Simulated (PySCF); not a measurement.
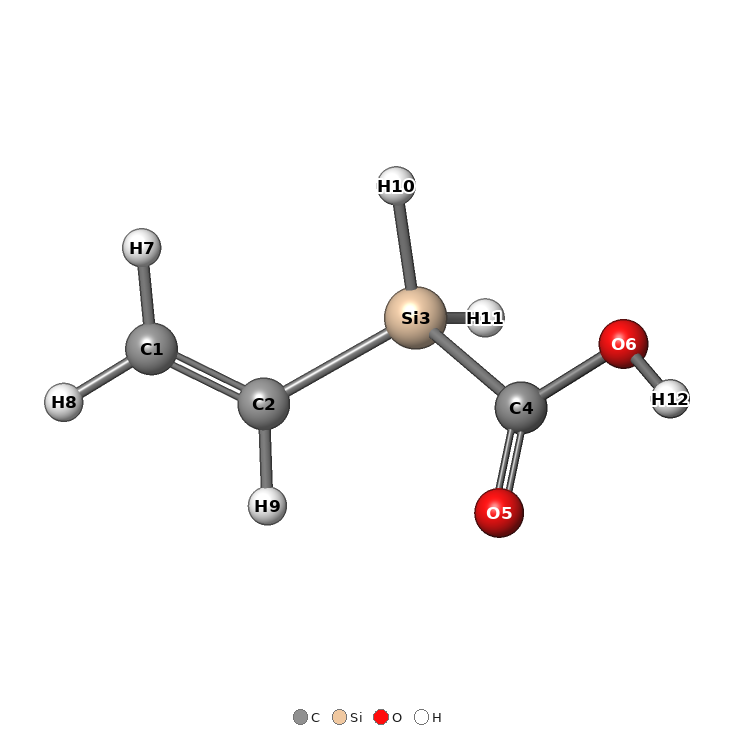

Computed geometry: PBE0-D3(BJ)/def2-SVP optimisation. No frequency run is at hand to confirm it as a minimum. Electric field gradients from the ground-state density, PBE0/pcSseg-2 (PySCF 2.14.0), non-relativistic apart from any core potentials.

Give the largest field-gradient component, the quadrupole coupling constant and the asymmetry for 17O at O5 (Q = −25.6 mb), 17O at O6 (Q = −25.6 mb), 2H at H7 (Q = 2.86 mb), 2H at H8 (Q = 2.86 mb), 2H at H9 (Q = 2.86 mb), 2H at H10 (Q = 2.86 mb).

```
atom  V_zz (a.u.)  e²qQ/h (MHz)     η
  O5       −1.525          9.17  0.31
  O6        1.495         −8.99  0.47
  H7        0.275         0.185  0.05
  H8        0.277         0.186  0.04
  H9        0.275         0.185  0.04
 H10        0.134         0.090  0.02
```

Cost: the PBE0/pcSseg-2 NMR shielding run behind this (12 atoms in its input) took 39 s of wall time on one thread of Arm Neoverse V1, with a peak memory of 1.3 GiB. The host was shared with other jobs.
